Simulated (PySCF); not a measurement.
**C$_{5}$H$_{8}$: density, localisation and related maps**

The calculation's input:

```
{"job": {"kind": "uv", "xc": "PBE0", "basis": "def2-SVPD", "nstates": 5, "ntriplets": 0}, "charge": 0, "multiplicity": 1}
C     -0.808300    -0.705500    -0.597300
C     -0.986700     0.783200    -0.124000
C      0.505100     0.828100     0.071400
C      1.006200    -0.237000     0.958600
C      0.681100    -0.544800    -0.460700
H     -1.362500    -1.451100     0.019700
H     -1.107100    -0.919600    -1.647600
H     -1.294700     1.489100    -0.937300
H     -1.673500     0.977000     0.753900
H      1.090200     1.731700    -0.138300
H      0.374300    -0.627400     1.785600
H      2.015700    -0.162900     1.241900
H      1.338400    -0.927200    -1.201300
```

Launched as:

```sh
OMP_NUM_THREADS=1 python probes_run.py task.json out
```

Geometry: GFN2-xTB, MD frame at 250 fs, 200 K.

Level of theory: PBE0/def2-SVPD, SCF density, gas phase in PySCF.

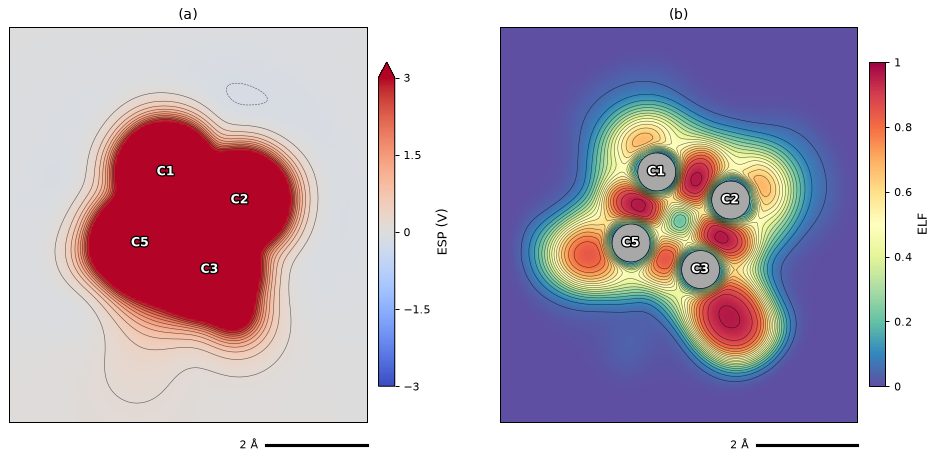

Figure 1. (a) molecular electrostatic potential; (b) ELF on the plane of atoms C1, C2 and C3. Grey discs cover the atomic cores in the ELF map.

Q: What do the fields say about this system?

A: The plane passes through C nuclei. C–C (1.48 Å): the ELF peaks at about 0.85 between the atoms: a shared electron pair. C–C (1.57 Å): the ELF peaks at about 0.95 between the atoms; localised, covalent bonding. The potential has no marked negative region in this plane.

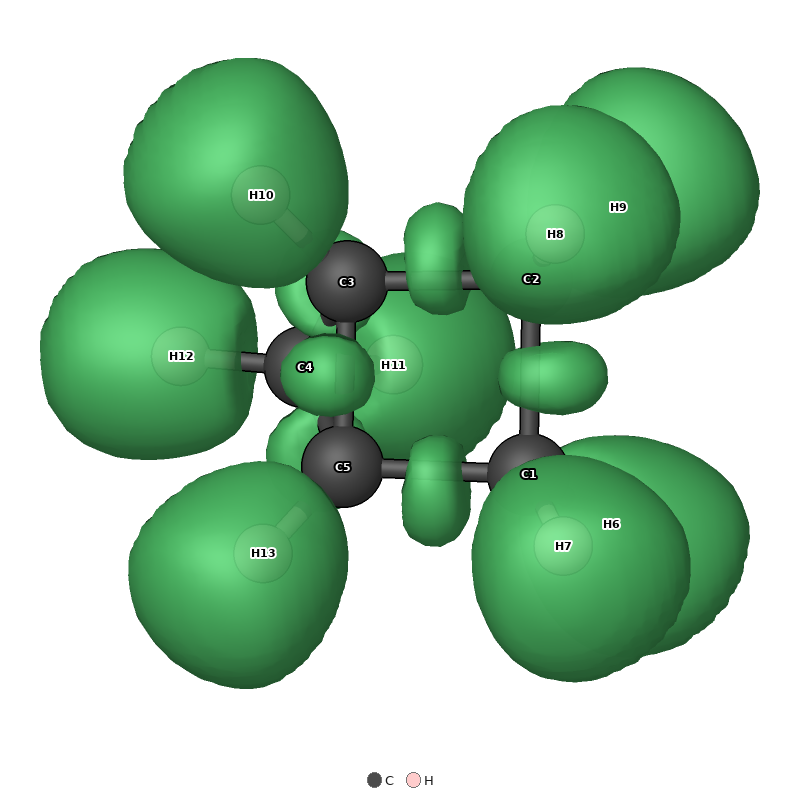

Figure 2. Isosurface of the ELF at 0.8 (green), seen at a tilt. Only the valence region is drawn (cores and ρ < 0.01 e/Å³ removed).

Q: Identify the bonds, lone pairs and shells in this picture.

A: The ELF exceeds this value in six regions between bonded C–C atoms (shared pairs) and eight regions around hydrogen nuclei. Along the contacts the grid gives the following. C–C (1.47 Å): the ELF peaks at about 0.90 between the atoms, as expected for localised, covalent bonding. C–H (1.05 Å): the ELF climbs to about 1 towards the hydrogen, as it does in any bond to H: a covalent bond by its length.

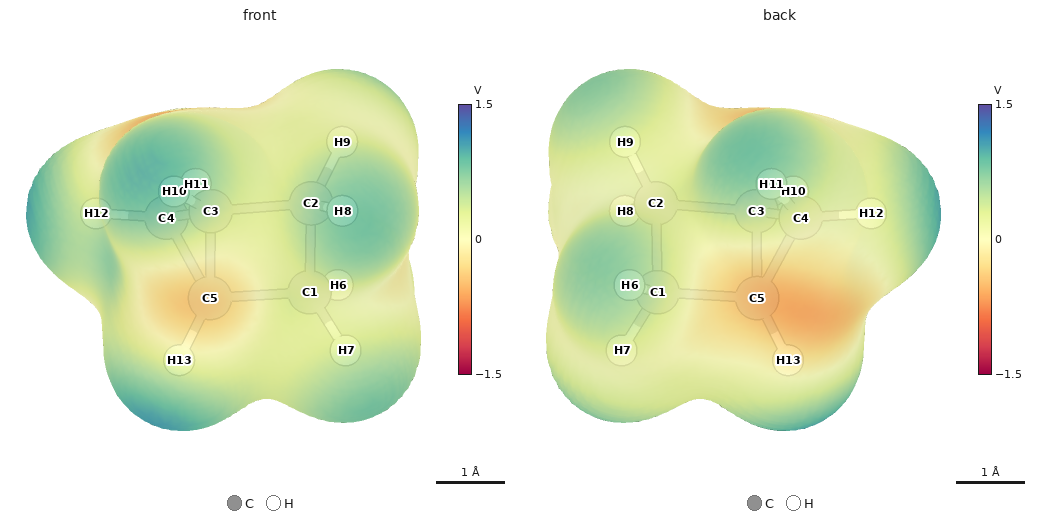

Figure 3. The electrostatic potential painted on the density surface at 0.004 e/bohr³, seen from the front and from behind; red is negative and blue positive.

Q: Describe the electrostatic potential map.

A: The most negative region (about −0.6 V, or −14 kcal/mol for a unit charge) lies over C4 and C5, the most positive (about +1.0 V, or +23 kcal/mol for a unit charge) over H10, H12 and H13.

Time and hardware: the TDDFT PBE0/def2-SVPD run behind this (13 atoms in its input) needed 44 s of wall time on one thread (processor not recorded).
